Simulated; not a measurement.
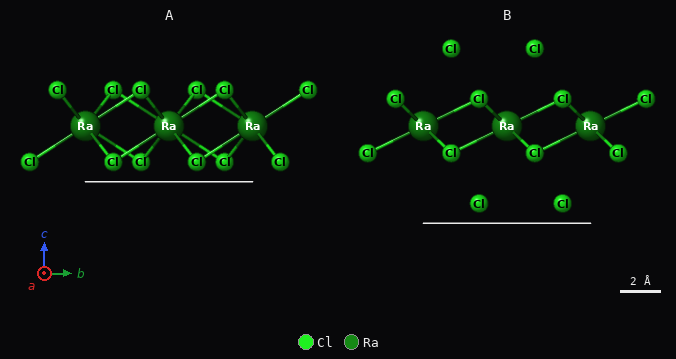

Two geometries of a slab of composition RaCl4 (cut from the P-3m1 phase), drawn at one scale. One is the start of a relaxation, the other its converged end. The picture is a ball-and-stick view of the 1 × 2 repeat of the cell, outlined in the plane, without the vacuum, seen along the a axis.

Theory: DFT PBE+D3(BJ), scalar-relativistic, plane waves, PAW. (plane-wave cutoff 600 eV; k-point mesh 6 × 6 × 1; occupations gaussian; smearing width 0.05 eV; no spin polarisation; dipole correction; atoms relaxed in a fixed cell; force threshold 0.02 eV/Å; at most 60 steps)

Which of the two is the end point?

Answer. Structure A is the relaxed one. The slab is the (0 0 1) face of RaCl2. After 13 geometry steps the energy has fallen by 1.539 eV per cell of the calculation. Largest force component: 0.19 eV/Å at the start, 0.00099 eV/Å at the end. The largest moves relative to the structure's centre, 2.11 Å, are those of Cl atoms. Ra stays in place. The cell doesn't change. Among the contacts that change: Cl–Ra 4.864 → 3.381 Å, Cl–Cl 3.825 → 2.840 Å, Cl–Ra 3.160 → 3.381 Å. New near contacts form: Cl–Ra (4.86 → 3.38 Å). Among the angles between lasting bonds that change: Ra–Cl–Ra 102.2° → 93.3°, Cl–Ra–Cl 102.2° → 93.3°, Cl–Ra–Cl 77.8° → 86.7°. Cost: 2.9 min on 2 threads of Arm Neoverse V1, with other jobs on the host, peak memory 1.5 GiB.
